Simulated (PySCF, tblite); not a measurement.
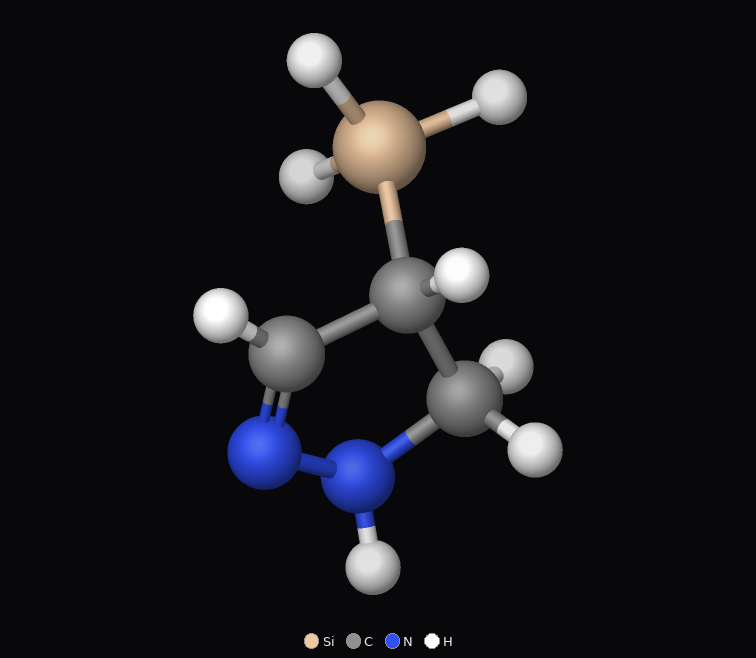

The picture shows a molecular structure as a ball-and-stick model.

The computed structure is the end point of a GFN2-xTB optimisation. A GFN2-xTB frequency run at this geometry shows a minimum.

Describe the molecule.

It has 14 atoms: 3 carbon, 8 hydrogen, 2 nitrogen and 1 silicon (C₃H₈N₂Si). SMILES: `[SiH3][C@H]1C=NNC1`. Independent rings (smallest set): 1 of 5 members. Among its groups: imine, Si–H bond. This geometry has C1 symmetry. Coordination, clear cases only: 1 Si tetrahedral; 2 C tetrahedral; 1 C trigonal planar; 1 N bent.

The parts below concern this one geometry. Atoms keep their numbers from picture to picture.

**Shape**

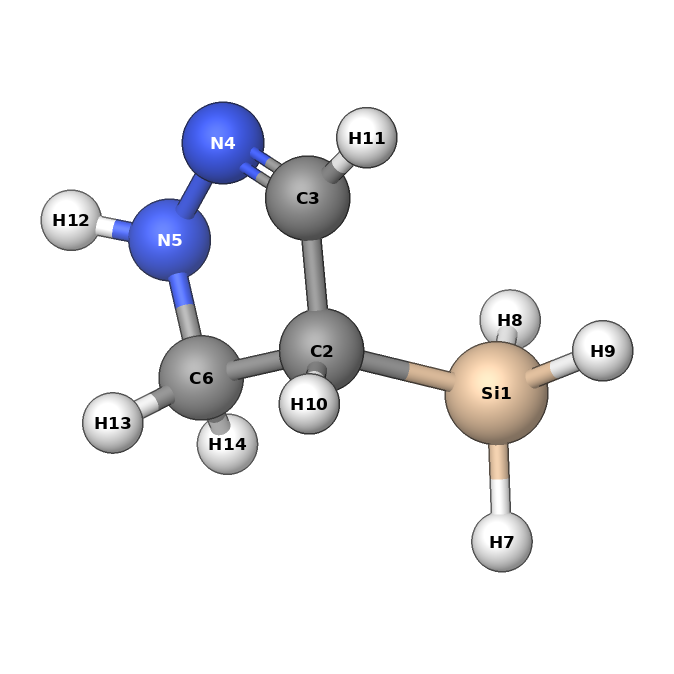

Atoms carry their numbers in the input. A GFN2-xTB frequency run at this geometry shows a minimum.

Give these bond angles: Si1–C2–C3, Si1–C2–C6, Si1–C2–H10, C2–Si1–H7, C2–Si1–H8, C2–C6–N5, C3–C2–H10, C3–N4–N5, N4–N5–H12, N5–C6–H13, C6–C2–H10, C6–N5–H12.

```
     angle  degrees
 Si1–C2–C3    109.8
 Si1–C2–C6    113.2
Si1–C2–H10    110.1
 C2–Si1–H7    107.8
 C2–Si1–H8    108.8
  C2–C6–N5    102.5
 C3–C2–H10    111.2
  C3–N4–N5    109.9
 N4–N5–H12    112.8
 N5–C6–H13    111.5
 C6–C2–H10    112.2
 C6–N5–H12    117.4
```

**Ring current**

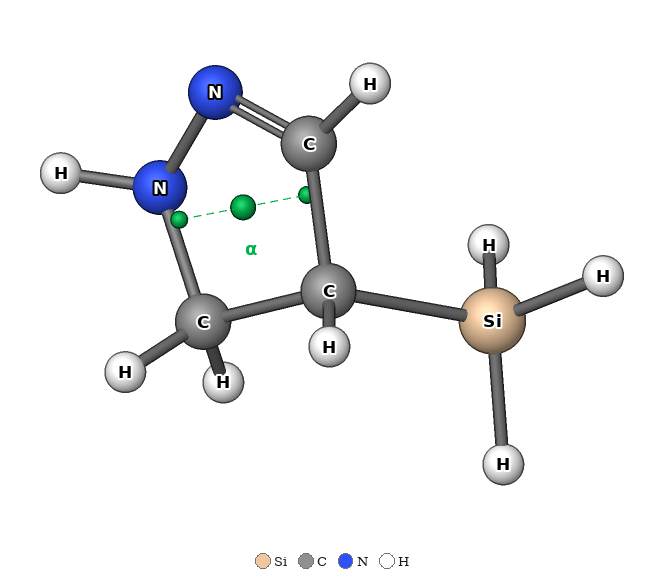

The small points mark where nucleus-independent chemical shifts (NICS) were computed: at the centre of each lettered ring and 1 Å above and below it. A GFN2-xTB frequency run at this geometry shows a minimum. Method: GIAO PBE0/pcSseg-1 NMR shielding, non-relativistic, gas phase (PySCF 2.14.0).

Give NICS(0), NICS(1) and the out-of-plane component NICS(1)zz for each ring (means of the two sides).

```
ring  members  NICS(0)  NICS(1)  NICS(1)zz
   α     C3N2     −3.5     −3.0       −4.9
```

Values in ppm.

What do the values say about the ring currents?

Answer. Ring α: weak, as in a non-aromatic ring. NICS is one index among several.

**NMR shielding**

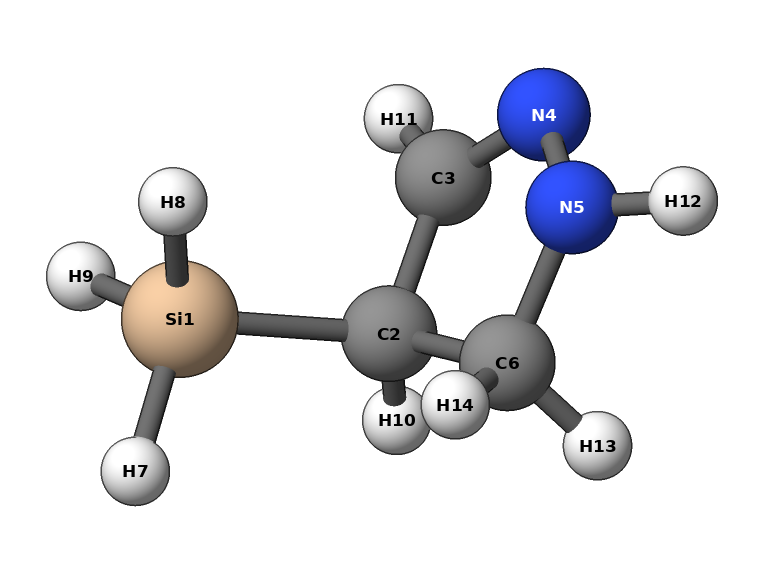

A GFN2-xTB frequency run at this geometry shows a minimum. Level of theory: GIAO PBE0/pcSseg-1 NMR shielding, non-relativistic, gas phase (PySCF 2.14.0). Principal shieldings σ11 ≤ σ22 ≤ σ33, span Ω = σ33 − σ11, skew κ = 3(σiso − σ22)/Ω.

Which N atom has the most anisotropic shielding?

Answer. N4, with a span of 597 ppm.

Give the shielding tensors of the N atoms.

| atom | σ11 | σ22 | σ33 | σiso | Ω | κ |
| --- | --- | --- | --- | --- | --- | --- |
| N4 | −427.0 | −102.3 | 169.8 | −119.8 | 596.8 | −0.09 |
| N5 | 41.2 | 92.7 | 227.8 | 120.6 | 186.7 | 0.45 |

Shieldings and span in ppm.

**Charges**

The questions are on ESP-fitted charges. A GFN2-xTB frequency run at this geometry shows a minimum. Level of theory: PBE0/pcSseg-1, gas phase (PySCF 2.14.0).

Which atom carries the highest charge (most positive or least negative)?

Answer. H12 (0.36 e).

And the lowest?

Answer. N5 (−0.41 e).

List the ESP-fitted charges.

| atom | value (e) |
| --- | --- |
| Si1 | 0.32 |
| C2 | −0.05 |
| C3 | 0.20 |
| N4 | −0.39 |
| N5 | −0.41 |
| C6 | 0.07 |
| H7 | −0.10 |
| H8 | −0.05 |
| H9 | −0.10 |
| H10 | 0.03 |
| H11 | 0.05 |
| H12 | 0.36 |
| H13 | 0.06 |
| H14 | 0.03 |

**Electronic properties**

A GFN2-xTB frequency run at this geometry shows a minimum. Level of theory: PBE0/pcSseg-1, gas phase (PySCF 2.14.0).

Computed properties:

- dipole moment: 2.31 D
- HOMO energy (Kohn–Sham orbital): −6.00 eV
- LUMO energy (Kohn–Sham orbital): 0.21 eV
- HOMO–LUMO gap: 6.21 eV

The geometry is semi-empirical. Around Si such bond lengths and angles can be off by a tenth of an ångström or more and by several degrees, and values that hang on the shape move with them.

Wall times with 14 atoms in the input: PBE0/pcSseg-1 NMR shielding in PySCF, 29 s, on one thread of Arm Neoverse N1. The times give a sense of scale. The hosts were shared, so the times are rough.
